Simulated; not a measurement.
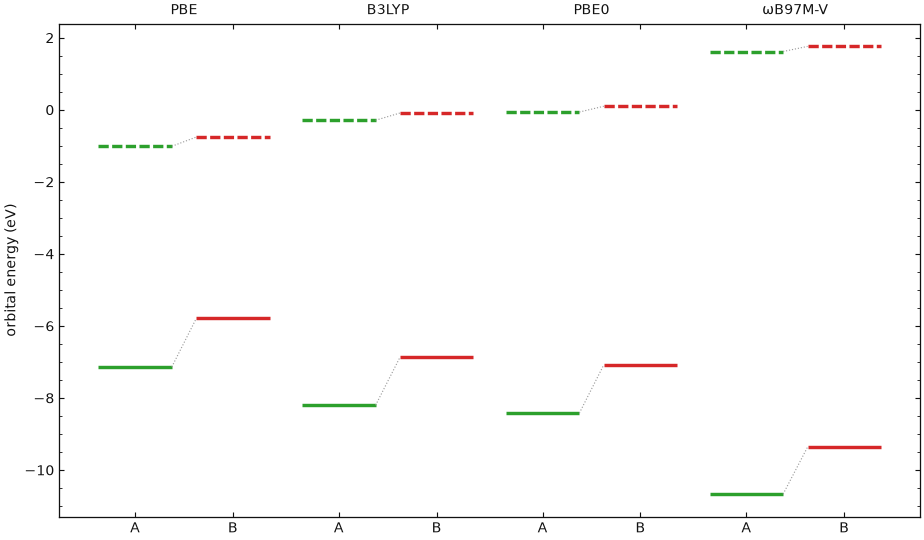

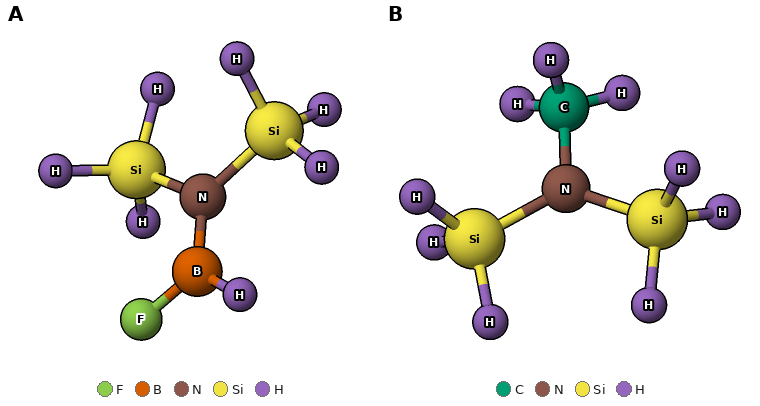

One change: A, BSi₂NH₇F (SMILES FBN([SiH3])[SiH3]), becomes B, CH₉NSi₂ (SMILES CN([SiH3])[SiH3]). BHF (bound through B) on N is replaced by CH₃. HOMO (solid) and LUMO (dashed) computed in def2-TZVPP at PBE0-D4/def2-TZVP geometries, both minima by their frequencies, gas phase. Empty levels above zero depend strongly on the basis.

> What does the change do to HOMO and LUMO?

PBE: the HOMO rises by 1.35 eV, the LUMO rises by 0.26 eV, and the separation goes from 6.12 to 5.03 eV. B3LYP: the HOMO rises by 1.34 eV, the LUMO rises by 0.20 eV, and the separation goes from 7.91 to 6.78 eV. PBE0: the HOMO rises by 1.34 eV, the LUMO rises by 0.16 eV, and the separation goes from 8.36 to 7.18 eV. ωB97M-V: the HOMO rises by 1.31 eV, the LUMO rises by 0.14 eV, and the separation goes from 12.29 to 11.12 eV.

> Do the functionals agree on the effect?

They agree on the direction for both levels; the HOMO shift lies between 1.31 and 1.35 eV and the LUMO shift between 0.14 and 0.26 eV, while the separations themselves differ by up to 6.2 eV between functionals.

Known limits of this run: one conformer of each flexible molecule.
